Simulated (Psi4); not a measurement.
CO: single-point calculation

- system: CO
- method: PBE/cc-pV5Z, RKS (Psi4 1.11)

The geometry comes from this level: PBE0-D4/def2-TZVP.

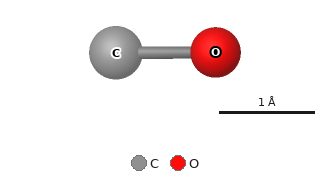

Figure 1. The structure as given in the input (ball-and-stick view, seen at a tilt).

## The input (calc.py)
```python
import psi4

psi4.set_memory('1600 MB')
psi4.set_num_threads(1)
psi4.core.set_output_file('psi4.out', False)

molecule = psi4.geometry("""
C      0.90687957    -0.29309652     0.46714030
O     -0.90687957     0.29309652    -0.46714030
units bohr
symmetry c1
""")

psi4.set_options({
    'reference': 'rks',
    'puream': True,
    'scf_type': 'df',
    'dft_radial_points': 99,
    'dft_spherical_points': 590,
})

energy_value = psi4.energy("pbe/cc-pV5Z")
print(f'pbe/cc-pV5Z energy: {energy_value:.10f} Eh')
for k, v in sorted(psi4.core.scalar_variables().items()):
    print(f'{k:45s} {v:18.10f}')
```

Machine: 1 thread of Intel Xeon (Sapphire Rapids), 16 GiB of memory available, shared host.

Command:
```bash
python calc.py
```

## What the program printed
```
=> Loading Basis Set <=

    Name: CC-PV5Z
    Role: ORBITAL
    Keyword: BASIS

         ---------------------------------------------------------
                                   SCF
                              RKS Reference
                        1 Threads,   1525 MiB Core
         ---------------------------------------------------------

  ==> Geometry <==

    Molecular point group: c1
    Full point group: C_inf_v

    Geometry (in Bohr), charge = 0, multiplicity = 1:

       Center              X                  Y                   Z               Mass
    ------------   -----------------  -----------------  -----------------  -----------------
         C           -0.000000000000    -0.000000000000     1.212855892648    12.000000000000
         O            0.000000000000     0.000000000000    -0.909931128608    15.994914619570

  Running in c1 symmetry.

  Rotational constants: A = ************  B =      1.94849  C =      1.94849 [cm^-1]
  Rotational constants: A = ************  B =  58414.15000  C =  58414.15000 [MHz]
  Nuclear repulsion =   22.611783245024760

  Charge       = 0
  Multiplicity = 1
  Electrons    = 14
  Nalpha       = 7
  Nbeta        = 7

  ==> Algorithm <==

  SCF Algorithm Type is DF.
  DIIS enabled.
  MOM disabled.
  Fractional occupation disabled.
  Guess Type is SAD.
  Energy threshold   = 1.00e-06
  Density threshold  = 1.00e-06
  Integral threshold = 1.00e-12

  ==> Primary Basis <==

  Basis Set: CC-PV5Z
    Blend: CC-PV5Z
    Number of shells: 42
    Number of basis functions: 182
    Number of Cartesian functions: 252
    Spherical Harmonics?: true
    Max angular momentum: 5

  ==> DFT Potential <==

   => LibXC <=

    Version 7.1.2

   => Composite Functional: PBE <=

    PBE GGA Exchange-Correlation Functional

    Deriv               =              1
    GGA                 =           TRUE
    Meta                =          FALSE

    Exchange Hybrid     =          FALSE
    MP2 Hybrid          =          FALSE

   => Exchange Functionals <=

    1.0000     XC_GGA_X_PBE

   => Correlation Functionals <=

    1.0000     XC_GGA_C_PBE

   => LibXC Density Thresholds  <==

    XC_GGA_C_PBE:  1.00E-12
    XC_GGA_X_PBE:  1.00E-15

   => Molecular Quadrature <=

    Radial Scheme          =       TREUTLER
    Pruning Scheme         =           NONE
    Nuclear Scheme         =       TREUTLER

    Blocking Scheme        =         OCTREE
    BS radius alpha        =              1
    Pruning alpha          =              1
    Radial Points          =             99
    Spherical Points       =            590
    Total Points           =         113724
    Total Blocks           =            934
    Max Points             =            255
    Max Functions          =            182
    Weights Tolerance      =       1.00E-15

   => Loading Basis Set <=

    Name: (CC-PV5Z AUX)
    Role: JKFIT
    Keyword: DF_BASIS_SCF

  ==> Integral Setup <==

  DFHelper Memory: AOs need 0.083 GiB; user supplied 0.593 GiB.
  SCF_SUBTYPE=INCORE selected. In-core MEM_DF algorithm will be used.
  Using in-core AOs.

  ==> MemDFJK: Density-Fitted J/K Matrices <==

    J tasked:                   Yes
    K tasked:                    No
    wK tasked:                   No
    Memory [MiB]:               606
    Algorithm:                 Core
    Schwarz Cutoff:           1E-12
    Mask sparsity (%):       0.0000
    Fitting Condition:        1E-10

   => Auxiliary Basis Set <=

  Basis Set: (CC-PV5Z AUX)
    Blend: CC-PV5Z-JKFIT
    Number of shells: 64
    Number of basis functions: 292
    Number of Cartesian functions: 432
    Spherical Harmonics?: true
    Max angular momentum: 6

  Cached 100.0% of DFT collocation blocks in 0.525 [GiB].

  Minimum eigenvalue in the overlap matrix is 5.6505697259E-05.
  Reciprocal condition number of the overlap matrix is 9.7264852493E-06.
    Using symmetric orthogonalization.

  ==> Pre-Iterations <==

  SCF Guess: Superposition of Atomic Densities via on-the-fly atomic UHF (no occupation information).

   -------------------------
    Irrep   Nso     Nmo
   -------------------------
     A        182     182
   -------------------------
    Total     182     182
   -------------------------

  ==> Iterations <==

                           Total Energy        Delta E     RMS |[F,P]|

   @DF-RKS iter SAD:  -112.80608441224948   -1.12806e+02   0.00000e+00
   @DF-RKS iter   1:  -113.15187464934972   -3.45790e-01   2.78974e-03 ADIIS/DIIS
   @DF-RKS iter   2:  -112.96027963929058    1.91595e-01   4.85181e-03 ADIIS/DIIS
   @DF-RKS iter   3:  -113.19285209316098   -2.32572e-01   1.87045e-03 ADIIS/DIIS
   @DF-RKS iter   4:  -113.24130085655594   -4.84488e-02   1.02335e-04 ADIIS/DIIS
   @DF-RKS iter   5:  -113.24144708443728   -1.46228e-04   3.32414e-05 DIIS
   @DF-RKS iter   6:  -113.24146190455181   -1.48201e-05   3.82441e-06 DIIS
   @DF-RKS iter   7:  -113.24146207042517   -1.65873e-07   3.43096e-07 DIIS
  Energy and wave function converged.

  ==> Post-Iterations <==

   Electrons on quadrature grid:
      Ntotal   =   14.0000000037 ; deviation = 3.743e-09

    Orbital Energies [Eh]
    ---------------------

    Doubly Occupied:

       1A    -18.856176     2A     -9.997044     3A     -1.079020
       4A     -0.518779     5A     -0.437119     6A     -0.437119
       7A     -0.331348

    Virtual:

       8A     -0.071125     9A     -0.071125    10A      0.066901
      11A      0.112882    12A      0.114199    13A      0.114199
      14A      0.231416    15A      0.285286    16A      0.285286
      17A      0.350867    18A      0.350867    19A      0.411009
      20A      0.508589    21A      0.508589    22A      0.571544
      23A      0.633946    24A      0.651749    25A      0.651749
      26A      0.761067    27A      0.843782    28A      0.843782
      29A      1.005707    30A      1.074245    31A      1.074245
      32A      1.124814    33A      1.124814    34A      1.298916
      35A      1.298916    36A      1.305262    37A      1.305262
      38A      1.340926    39A      1.370988    40A      1.370988
      41A      1.396597    42A      1.396597    43A      1.558760
      44A      1.672622    45A      1.783041    46A      1.783041
      47A      1.926462    48A      2.136330    49A      2.136330
      50A      2.375688    51A      2.375688    52A      2.390817
      53A      2.496218    54A      2.496218    55A      2.693415
      56A      2.693415    57A      2.707402    58A      2.707402
      59A      2.845561    60A      3.034998    61A      3.034998
      62A      3.273456    63A      3.284631    64A      3.284631
      65A      3.293481    66A      3.293481    67A      3.472455
      68A      3.472455    69A      3.540215    70A      3.540215
      71A      3.647946    72A      3.669569    73A      3.669569
      74A      3.789052    75A      3.854687    76A      3.854688
      77A      4.004654    78A      4.004654    79A      4.202117
      80A      4.202117    81A      4.252694    82A      4.252694
      83A      4.374998    84A      4.582765    85A      5.369174
      86A      5.473630    87A      5.473630    88A      5.611750
      89A      5.611750    90A      5.884165    91A      5.884165
      92A      6.481797    93A      6.481797    94A      6.506957
      95A      6.506957    96A      6.570960    97A      6.570960
      98A      6.728822    99A      6.851196   100A      6.851196
     101A      7.054214   102A      7.184897   103A      7.184897
     104A      7.276295   105A      7.276295   106A      7.402602
     107A      7.402602   108A      7.726903   109A      7.836905
     110A      7.836906   111A      8.031352   112A      8.031352
     113A      8.253881   114A      8.262271   115A      8.262271
     116A      8.562029   117A      8.562029   118A      8.952805
     119A      8.952805   120A      9.014855   121A      9.300024
     122A      9.300024   123A      9.392934   124A      9.392934
     125A      9.401075   126A      9.401076   127A      9.458728
     128A      9.458728   129A      9.545701   130A      9.545702
     131A      9.788883   132A     10.307893   133A     10.405780
     134A     10.405780   135A     10.535183   136A     10.535183
     137A     10.813427   138A     10.813427   139A     10.964393
     140A     11.381104   141A     11.381105   142A     11.906900
     143A     13.203824   144A     13.203824   145A     13.509977
     146A     13.509977   147A     13.663300   148A     13.663300
     149A     14.419927   150A     14.419927   151A     14.545788
     152A     15.219290   153A     15.219290   154A     15.457741
     155A     15.457742   156A     15.981386   157A     16.132912
     158A     16.132912   159A     17.267313   160A     17.652054
     161A     17.652058   162A     17.970683   163A     17.970683
     164A     18.128033   165A     18.128033   166A     18.421891
     167A     18.421891   168A     18.662951   169A     18.662951
     170A     18.699885   171A     19.018190   172A     19.018192
     173A     20.783905   174A     20.783905   175A     21.236731
     176A     21.236734   177A     21.913846   178A     22.351237
     179A     22.351237   180A     23.055446   181A     37.072555
     182A     61.570065

    Final Occupation by Irrep:
              A
    DOCC [     7 ]
    NA   [     7 ]
    NB   [     7 ]

  @DF-RKS Final Energy:  -113.24146207042517

   => Energetics <=

    Nuclear Repulsion Energy =             22.6117832450247604
    One-Electron Energy =                -198.5447939877452939
    Two-Electron Energy =                  76.4593866612349586
    DFT Exchange-Correlation Energy =     -13.7678379889395899
    Empirical Dispersion Energy =           0.0000000000000000
    VV10 Nonlocal Energy =                  0.0000000000000000
    Total Energy =                       -113.2414620704251718

Computation Completed

Properties will be evaluated at   0.000000,   0.000000,   0.000000 [a0]

Properties computed using the SCF density matrix

 Multipole Moments:

 ------------------------------------------------------------------------------------
     Multipole            Electronic (a.u.)      Nuclear  (a.u.)        Total (a.u.)
 ------------------------------------------------------------------------------------

 L = 1.  Multiply by 2.5417464519 to convert [e a0] to [Debye]
 Dipole X            :         -0.0000000            0.0000000           -0.0000000
 Dipole Y            :         -0.0000000            0.0000000           -0.0000000
 Dipole Z            :         -0.0907710           -0.0023137           -0.0930847
 Magnitude           :                                                    0.0930847

 ------------------------------------------------------------------------------------

	total time  =          8 seconds =       0.13 minutes
```

## Standard output
```
pbe/cc-pV5Z energy: -113.2414620704 Eh
CURRENT ENERGY                                   -113.2414620704
CURRENT REFERENCE ENERGY                         -113.2414620704
DD SOLVATION ENERGY                                 0.0000000000
DFT FUNCTIONAL TOTAL ENERGY                      -113.2414620704
DFT TOTAL ENERGY                                 -113.2414620704
DFT VV10 ENERGY                                     0.0000000000
DFT XC ENERGY                                     -13.7678379889
GRID ELECTRONS ALPHA                                7.0000000019
GRID ELECTRONS BETA                                 7.0000000019
GRID ELECTRONS TOTAL                               14.0000000037
NUCLEAR REPULSION ENERGY                           22.6117832450
ONE-ELECTRON ENERGY                              -198.5447939877
PCM POLARIZATION ENERGY                             0.0000000000
PE ENERGY                                           0.0000000000
SCF ITERATION ENERGY                             -113.2414620704
SCF ITERATIONS                                      7.0000000000
SCF TOTAL ENERGY                                 -113.2414620704
TWO-ELECTRON ENERGY                                76.4593866612
XC GRID RADIAL POINTS                              99.0000000000
XC GRID SPHERICAL POINTS                          590.0000000000
XC GRID TOTAL POINTS                           113724.0000000000
```

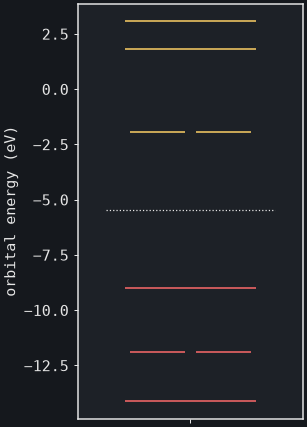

Figure 2. Orbital energies near the frontier; the dotted line parts filled from empty levels, and levels within 0.02 eV of each other stand side by side. Highest filled −9.02 eV, lowest empty −1.94 eV, 7.08 eV apart.

## Results in brief

| quantity | value |
| --- | --- |
| outcome | converged |
| total energy | −113.241462 hartree |
| basis functions | 182 |
| HOMO | −9.02 eV |
| LUMO | −1.94 eV |
| dipole moment | 0.24 D |
| wall time | 9.6 s |
| peak memory | 0.88 GiB |
